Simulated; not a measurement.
The calculation's input:

```
crystal:
  periodic: [false, false, false]
  atoms:
    - symbol: C
      position_ang: [0.346313, 1.115819, -0.031890]
    - symbol: Cl
      position_ang: [-0.129863, -3.732190, 0.028509]
    - symbol: O
      position_ang: [-0.400192, 0.071744, -0.565889]
    - symbol: Zn
      position_ang: [-0.209032, -1.653247, -0.238340]
    - symbol: H
      position_ang: [-0.026195, 2.073504, -0.439581]
    - symbol: H
      position_ang: [0.274575, 1.193420, 1.072468]
    - symbol: H
      position_ang: [1.425580, 1.063909, -0.283409]
basis:
  gaussian:
    orbitals: def2-TZVPD
output: {forces: true, orbitals: {seedname: orbitals}}
hamiltonian:
  xc: {name: PBE0}
```

Run with:

```sh
dft run input.yaml --threads 2 --pin off --max-ram 5220MiB --events-out events.jsonl --progress --plain --runs-dir runs
```

Geometry: PBE0-D4/def2-SVP.

Method: isolated molecule in a Gaussian basis; Kohn-Sham density functional theory, functional PBE0.

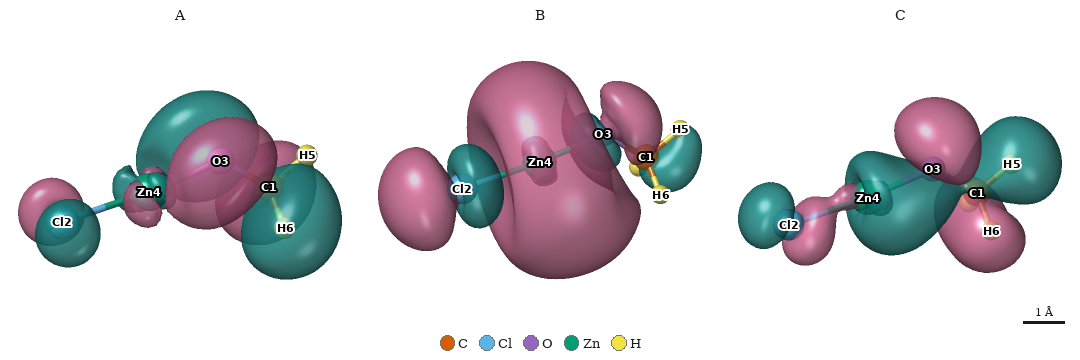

CH$_{3}$ClOZn (SMILES C[O][Zn][Cl]). Three frontier orbitals at ±0.05 Å⁻³ᐟ² (teal and pink are the two phases), in no order.

**Order the three orbitals by energy and name them.**

C is the HOMO−1 (−8.18 eV). By Hirshfeld shares it lies mainly on O3 (about 55 %), C1 (about 15 %), H5 (about 10 %) and Zn4 (about 10 %). A is the HOMO (−7.76 eV). Its weight (Hirshfeld) is mainly on O3 (about 60 %), C1 (about 15 %), Zn4 (about 10 %), H6 (about 10 %) and H7 (about 10 %). B is the LUMO (−1.45 eV). Its weight (Hirshfeld) is mainly on Zn4 (about 60 %), Cl2 (about 20 %) and O3 (about 10 %).

**What is the HOMO–LUMO gap?**

6.31 eV between the orbital energies.

Time and hardware: a run of the calculation behind this (7 atoms in its input) took 8.4 s (wall time) on 2 threads of Arm Neoverse V1. The host was shared with other jobs. The program was a development build.
